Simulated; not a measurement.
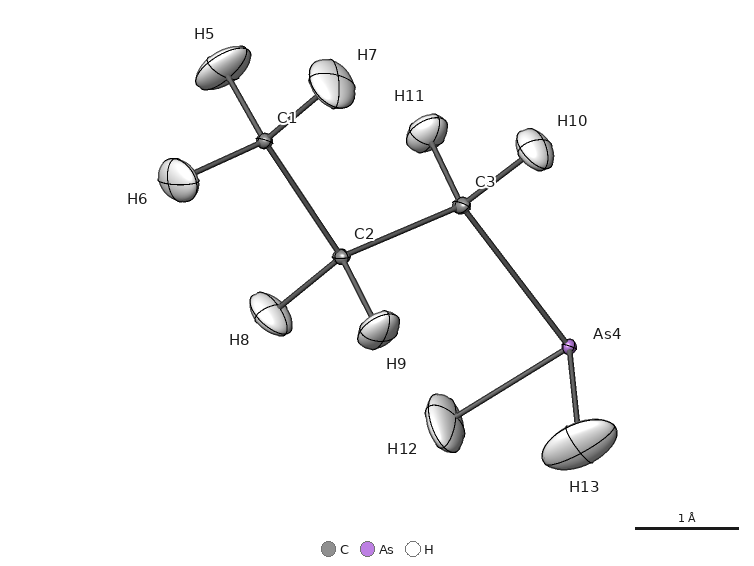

Displacement ellipsoids at the 50 % level, from the internal vibrations of the free molecule (harmonic, no overall translation or rotation; no half-axis is drawn under 0.075 Å). Vibrations computed with RKS PBE0-D4/def2-TZVP. Temperature: 100 K.

Give the displacement parameters, one line for each set of equivalent atoms.

| atom | U_eq (Å²) | rms amplitudes (Å) |
| --- | --- | --- |
| C1 | 0.0026 | 0.038, 0.048, 0.064 |
| C2 | 0.0030 | 0.040, 0.050, 0.069 |
| C3 | 0.0034 | 0.040, 0.055, 0.075 |
| As4 | 0.00016 | 0.008, 0.012, 0.016 |
| H5, H7 | 0.0245 | 0.083, 0.158, 0.204 |
| H6 | 0.0204 | 0.083, 0.141, 0.186 |
| H8, H9 | 0.0182 | 0.085, 0.131, 0.174 |
| H10, H11 | 0.0165 | 0.095, 0.126, 0.157 |
| H12, H13 | 0.0336 | 0.087, 0.163, 0.258 |

The PBE0-D4/def2-TZVP vibrational analysis behind this (13 atoms in its input) needed 70 s (wall time) on 4 threads of AMD EPYC 9R45. The host was shared with other jobs. The program was a development build.
